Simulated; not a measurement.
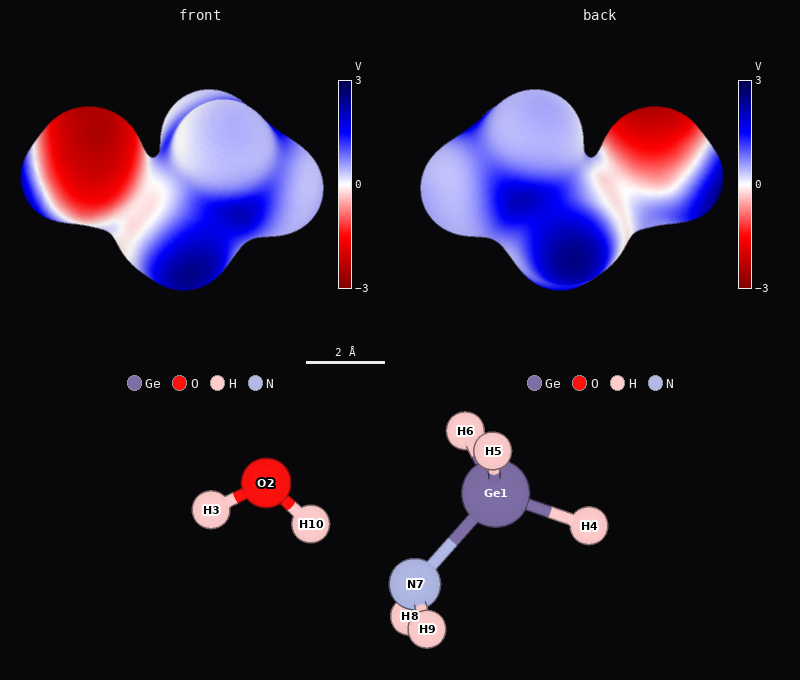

The picture shows: GeH5N···H2O. The electrostatic potential painted on the density surface at 0.004 e/bohr³, seen from the front and from behind; red is negative and blue positive. The bare structure is drawn below in the same view.

These are results of an electronic-structure code, RKS PBE0-D4/def2-SVPD, not measurements.

Input file:

```
crystal:
  periodic: [false, false, false]
  atoms:
    - { symbol: Ge, position_ang: [0.446665, -0.377033, -0.410603] }
    - { symbol: O, position_ang: [-0.776641, -0.157781, 2.294814] }
    - { symbol: H, position_ang: [-1.275037, -0.235227, 3.109043] }
    - { symbol: H, position_ang: [1.146773, -0.352526, -1.793253] }
    - { symbol: H, position_ang: [0.548617, 1.005582, 0.229323] }
    - { symbol: H, position_ang: [-0.992062, -0.873388, -0.573635] }
    - { symbol: "N", position_ang: [1.307964, -1.605363, 0.744111] }
    - { symbol: H, position_ang: [1.13518, -2.572136, 0.48601] }
    - { symbol: H, position_ang: [2.313394, -1.47424, 0.797101] }
    - { symbol: H, position_ang: [-0.042054, -0.807988, 2.361689] }
basis:
  gaussian: { orbitals: def2-SVPD }
hamiltonian:
  xc: pbe0
  dispersion: d4
relax:
  f_tol: 0.03
  max_steps: 50
output:
  orbitals: {}
```

Launched as:

```sh
dft run input.yaml --threads 4 --pin off --max-ram 5120MiB --backend cpu --events-out ev --progress --plain --runs-dir out
```

The fields are those of the run's last geometry, not of the input's.

**Describe the electrostatic potential map.**

The most negative region (about −2.4 V) lies over O2, the most positive (about +2.5 V) over H3, H8 and H9. O2 is a likely acceptor of a hydrogen bond.

The PBE0-D4/def2-SVPD relaxation behind this (10 atoms in its input) took 26 s of wall time on 4 threads of Intel Xeon at 2.6 GHz (Ice Lake), with a peak memory of 0.39 GiB. The host was shared, so the time is rough. The program was a development build.
